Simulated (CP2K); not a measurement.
# SnGeSiH7F (SMILES [F][SnH2][GeH2][SiH3]) at GFN2-xTB

What is the vertical electron affinity of SnGeSiH7F at GFN2-xTB? 

The results are computed with CP2K 2026.2.

1 further run of the same task is left out (set aside as unsound or not needed).

### 1 Starting point

SnGeSiH7F has 11 atoms, charge 0, and is taken as a singlet. As SMILES, `[F][SnH2][GeH2][SiH3]`. Geometry: a rough force-field guess. This is one conformer, not always the lowest.

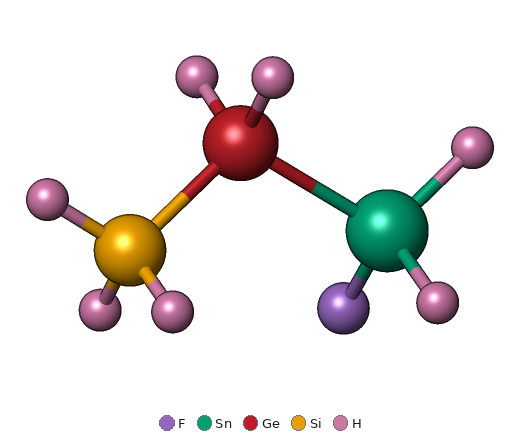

The structure, seen from a chosen angle (fluorine purple, tin teal, germanium red, silicon amber, hydrogen pink).

### 2 The energy at GFN2-xTB

File molecule.pdb:

```
HETATM    1 F    MOL A   1      -2.639   1.258  -0.026  1.00  0.00           F
HETATM    2 Sn   MOL A   1      -0.883   1.794   0.473  1.00  0.00          SN
HETATM    3 Ge   MOL A   1       0.492  -0.351   0.830  1.00  0.00          GE
HETATM    4 Si   MOL A   1       0.613  -1.579  -1.113  1.00  0.00          SI
HETATM    5 H    MOL A   1      -0.150   2.742  -0.820  1.00  0.00           H
HETATM    6 H    MOL A   1      -0.923   2.745   1.954  1.00  0.00           H
HETATM    7 H    MOL A   1       2.003   0.038   1.227  1.00  0.00           H
HETATM    8 H    MOL A   1      -0.067  -1.176   1.977  1.00  0.00           H
HETATM    9 H    MOL A   1       1.336  -2.795  -0.868  1.00  0.00           H
HETATM   10 H    MOL A   1      -0.839  -1.947  -1.445  1.00  0.00           H
HETATM   11 H    MOL A   1       1.123  -0.786  -2.168  1.00  0.00           H
END
```

File molecule.inp:

```
&global
  project molecule
  run_type ENERGY
  print_level MEDIUM
&end global

&force_eval
  method QS
  &dft
    &qs
      method XTB
      eps_default 1.0E-10
      &xtb
        gfn_type TBLITE
        &tblite
          method GFN2
        &end tblite
        check_atomic_charges F
      &end xtb
    &end qs
    &poisson
      periodic NONE
      poisson_solver ANALYTIC
    &end poisson
    &scf
      scf_guess ATOMIC
      eps_scf 1.0E-06
      max_scf 150
      added_mos 8
      &diagonalization
        algorithm STANDARD
      &end diagonalization
      &mixing
        method DIRECT_P_MIXING
        alpha 0.4
      &end mixing
    &end scf
    &print
      &moments
        periodic F
        reference COM
        max_moment 1
      &end moments
      &mo ON
        energies T
        occupation_numbers T
        ndigits 6
        &each
          qs_scf 0
        &end each
        add_last NUMERIC
      &end mo
      &hirshfeld OFF
      &end hirshfeld
    &end print
  &end dft
  &subsys
    &cell
      abc 16.6 17.5 16.1
      periodic NONE
    &end cell
    &topology
      coord_file_name molecule.pdb
      coord_file_format PDB
      conn_file_format OFF
      &center_coordinates
      &end center_coordinates
    &end topology
  &end subsys
&end force_eval
```

The run is started by

```bash
OMP_NUM_THREADS=1 cp2k.psmp -i molecule.inp > molecule.out 2>&1
```

What it wrote:

```text
CP2K| version string:                                       CP2K version 2026.2
 CP2K| Input file name                                              molecule.inp

 GLOBAL| Basis set file name                                           BASIS_SET
 GLOBAL| Potential file name                                           POTENTIAL
 GLOBAL| Coordinate file name                                       molecule.pdb
 GLOBAL| Method name                                                        CP2K
 GLOBAL| Project name                                                   molecule
 GLOBAL| Run type                                                         ENERGY
 GLOBAL| FFT library                                                       FFTW3
 GLOBAL| Diagonalization library                                       ScaLAPACK
 GLOBAL| Global print level                                               MEDIUM
 GLOBAL| Total number of message passing processes                             1
 GLOBAL| Number of threads for this process                                    1
 GLOBAL| CPU model name                                                  UNKNOWN

 CELL| Volume [angstrom^3]:                                          4677.050000
 CELL| Vector a [angstrom]:      16.600     0.000     0.000   |a| =    16.600000
 CELL| Vector b [angstrom]:       0.000    17.500     0.000   |b| =    17.500000
 CELL| Vector c [angstrom]:       0.000     0.000    16.100   |c| =    16.100000
 CELL| Angle (b,c), alpha [degree]:                                    90.000000
 CELL| Angle (a,c), beta  [degree]:                                    90.000000
 CELL| Angle (a,b), gamma [degree]:                                    90.000000
 CELL| Numerically orthorhombic:                                             YES
 CELL| Periodicity                                                          NONE

                  #####   #####        #     #   #     #       #
                 #     # #     #      #    ##### #     #   # #####  ####
                 #     # #           #       #   ###   #       #   #    #
                 #     #  #####     #        #   #  #  #   #   #   ######
                 #   # #       #   #         #   #   # #   #   #   #
                 #    #  #     #  #          #   #  #  # # #   #    #   #
                  #### #  #####  #           #   ###   ##  #   #     ###

                                   GFN2-xTB
                                 Version 0.0

 xTB| Parameter file                                             xTB1_parameters
 xTB| Basis expansion STO-NG                                                   6
 xTB| Basis expansion STO-NG for Hydrogen                                      4
 xTB| Repulsive pair potential accuracy                               0.1000E-09
 xTB| Repulsive enhancement factor                                      0.000000
 xTB| Halogen interaction potential                                            T
 xTB| Halogen interaction potential cutoff radius                         20.000
 xTB| Nonbonded interactions                                                   F
 xTB| vdW potential type:                                              DFTD3(BJ)
 xTB| D3 Dispersion: Parameter                                         dftd3.dat
 xTB| Huckel constants ks kp kd                        1.850     2.250     2.000
 xTB| Huckel constants ksp k2sh                                  2.080     2.850
 xTB| Mataga-Nishimoto exponent                                            2.000
 xTB| Repulsion potential exponent                                         1.500
 xTB| Coordination number scaling kcn(s) kcn(p) kc     0.006    -0.003    -0.005
 xTB| Electronegativity scaling                                           -0.007
 xTB| Halogen potential scaling kxr kx2                          1.300     0.440
 xTB| SCC mixer:                                                       AUTO
 xTB| tblite accuracy:                                                 1.000E+00
 xTB| tblite SCC mixer damping:                                            0.400
 xTB| tblite SCC mixer iterations:                                           250
 xTB| tblite SCC mixer memory:                                               250
 xTB| tblite SCC mixer solver:                                         GVD
 xTB| tblite SCC mixer omega0:                                         1.000E-02
 xTB| tblite SCC mixer min weight:                                     1.000E+00
 xTB| tblite SCC mixer max weight:                                     1.000E+05
 xTB| tblite SCC mixer weight factor:                                  1.000E-02

 ATOMIC KIND INFORMATION

  1. Atomic kind: F                                     Number of atoms:       1

     Orbital Basis Set                                                 F _STO-4G

       Number of orbital shell sets:                                           2
       Number of orbital shells:                                               2
       Number of primitive Cartesian functions:                                8
       Number of Cartesian basis functions:                                    4
       Number of spherical basis functions:                                    4
       Norm type:                                                              3

     AE Potential information for                                       Fluorine
       Gaussian exponent of the core charge distribution:               3.858025
       Electronic configuration (s p d ...):                       2   5   0   0

  2. Atomic kind: SN                                    Number of atoms:       1

[... 115 lines left out ...]
 POISSON| Solver                                                        ANALYTIC
 POISSON| Periodicity                                                       NONE

 Extrapolation method: initial_guess

 Number of electrons:                                                         26
 Number of occupied orbitals:                                                 13
 Number of molecular orbitals:                                                38

 Number of orbital functions:                                                 38
 Number of independent orbital functions:                                     38

 SCF WAVEFUNCTION OPTIMIZATION

  Step     Update method      Time    Convergence         Total energy    Change
  ------------------------------------------------------------------------------
     1 TBLite/Diag 0.40E+00    0.0     1.05689985        -7.5216264471 -7.52E+00
     2 TBLite/Diag 0.40E+00    0.0     2.43388967         5.7290528004  1.33E+01
     3 TBLite/Diag 0.40E+00    0.0     2.87258519       -11.6695261128 -1.74E+01
     4 TBLite/Diag 0.40E+00    0.0     0.84974263       -13.6796398762 -2.01E+00
     5 TBLite/Diag 0.40E+00    0.0     0.07924615       -13.6929892486 -1.33E-02
     6 TBLite/Diag 0.40E+00    0.0     0.30846950       -13.9897602773 -2.97E-01
     7 TBLite/Diag 0.40E+00    0.0     0.12604644       -14.0388175041 -4.91E-02
     8 TBLite/Diag 0.40E+00    0.0     0.04984678       -14.0429098907 -4.09E-03
     9 TBLite/Diag 0.40E+00    0.0     0.06778384       -14.0626589254 -1.97E-02
    10 TBLite/Diag 0.40E+00    0.0     0.04703597       -14.0658662294 -3.21E-03
    11 TBLite/Diag 0.40E+00    0.0     0.01147537       -14.0678514194 -1.99E-03
    12 TBLite/Diag 0.40E+00    0.0     0.03651884       -14.0710904653 -3.24E-03
    13 TBLite/Diag 0.40E+00    0.0     0.00191147       -14.0710927254 -2.26E-06
    14 TBLite/Diag 0.40E+00    0.0     0.00509468       -14.0711035068 -1.08E-05
    15 TBLite/Diag 0.40E+00    0.0     0.00164131       -14.0711149868 -1.15E-05
    16 TBLite/Diag 0.40E+00    0.0     0.00070878       -14.0711154748 -4.88E-07
    17 TBLite/Diag 0.40E+00    0.0     0.00023710       -14.0711157263 -2.52E-07
    18 TBLite/Diag 0.40E+00    0.0     0.00014457       -14.0711157832 -5.69E-08
    19 TBLite/Diag 0.40E+00    0.0     0.00005349       -14.0711157895 -6.27E-09
    20 TBLite/Diag 0.40E+00    0.0     0.00001398       -14.0711157908 -1.29E-09
    21 TBLite/Diag 0.40E+00    0.0     0.00000726       -14.0711157909 -1.45E-10
    22 TBLite/Diag 0.40E+00    0.0     0.00000452       -14.0711157909 -3.42E-11
    23 TBLite/Diag 0.40E+00    0.0     0.00000059       -14.0711157909 -1.60E-12

  *** SCF run converged in    23 steps ***

  Core Hamiltonian energy:                                    -14.14526522119941
  Repulsive potential energy:                                   0.05293616574463
  Electrostatic energy:                                         0.02887969493462
  Self-consistent dispersion energy:                           -0.00768123632266
  Non-self consistent dispersion energy:                        0.00001480590811
  Correction for halogen bonding:                               0.00000000000000
  Electronic entropic energy:                                  -0.00000000000000
  Fermi energy:                                                -0.28513499075917

  Total energy:                                               -14.07111579093469
  Total energy (extrapolated to T->0):                        -14.07111579093469

 MULLIKEN POPULATION ANALYSIS

  # Atom   Element   Kind        Atomic population                    Net charge
       1     F          1                 7.308626                     -0.308626
       2     SN         2                 3.730278                      0.269722
       3     GE         3                 3.941396                      0.058604
[... 7 lines of this table left out ...]
      11     H          5                 1.070229                     -0.070229
 # Total charge                          26.000000                     -0.000000

 TB_DIPOLE| Dipole type                                             non-periodic
 TB_DIPOLE| Ref. Point [Bohr]      15.51973209      17.85889977      16.04356432
 TB_DIPOLE| Moment [a.u.]           1.26841316      -0.69989349      -0.23055918
 TB_DIPOLE| Moment [Debye]          3.22398436      -1.77895164      -0.58602292
 TB_DIPOLE| Derivative [a.u.]       0.00000000       0.00000000       0.00000000

 MO| EIGENVALUES AND OCCUPATION NUMBERS
 MO|
 MO|  Index      Eigenvalue [a.u.]        Eigenvalue [eV]             Occupation
 MO|      1              -0.822995             -22.394828               2.000000
 MO|      2              -0.743266             -20.225310               2.000000
 MO|      3              -0.725554             -19.743315               2.000000
[... 34 lines of this table left out ...]
 MO|     38               1.878641              51.120426               0.000000
 MO| Sum:                                                              26.000000
 MO| E(Fermi):           -0.285135 a.u.         -7.758918 eV
 MO| Band gap:            0.137709 a.u.          3.747252 eV

 ENERGY| Total FORCE_EVAL ( QS ) energy [hartree]            -14.071115790934694

 MEMORY| Estimated peak process memory [MiB]                                 140

 -------------------------------------------------------------------------------
 ----                             MULTIGRID INFO                            ----
 -------------------------------------------------------------------------------
 total grid count     :          1980              cutoff [a.u.]            1.00

 -------------------------------------------------------------------------------
 -                                                                             -
 -                                T I M I N G                                  -
 -                                                                             -
 -------------------------------------------------------------------------------
 SUBROUTINE                       CALLS  ASD         SELF TIME        TOTAL TIME
                                MAXIMUM       AVERAGE  MAXIMUM  AVERAGE  MAXIMUM
 CP2K                                 1  1.0    0.003    0.003    0.068    0.068
 qs_energies                          1  2.0    0.000    0.000    0.060    0.060
 scf_env_do_scf                       1  3.0    0.000    0.000    0.055    0.055
 scf_env_do_scf_inner_loop           23  4.0    0.007    0.007    0.055    0.055
 qs_scf_new_mos                      23  5.0    0.000    0.000    0.036    0.036
 calculate_dm_sparse                 24  6.0    0.000    0.000    0.018    0.018
 cp_dbcsr_plus_fm_fm_t               24  7.0    0.000    0.000    0.018    0.018
 dbcsr_multiply_generic              24  8.0    0.001    0.001    0.012    0.012
 qs_ks_update_qs_env                 23  5.0    0.000    0.000    0.009    0.009
 rebuild_ks_matrix                   23  6.0    0.000    0.000    0.009    0.009
 build_tblite_ks_matrix              23  7.0    0.008    0.008    0.009    0.009
 eigensolver                         24  6.0    0.001    0.001    0.008    0.008
 copy_dbcsr_to_fm                    47  6.4    0.000    0.000    0.007    0.007
 qs_diis_b_step                      22  6.0    0.001    0.001    0.007    0.007
 dbcsr_complete_redistribute         95  8.2    0.004    0.004    0.007    0.007
 -------------------------------------------------------------------------------

 -------------------------------------------------------------------------------
```

Run time: 0.31 s. Hardware: 1 thread of Arm Neoverse V1, shared host.

[end of part 1 of 2]
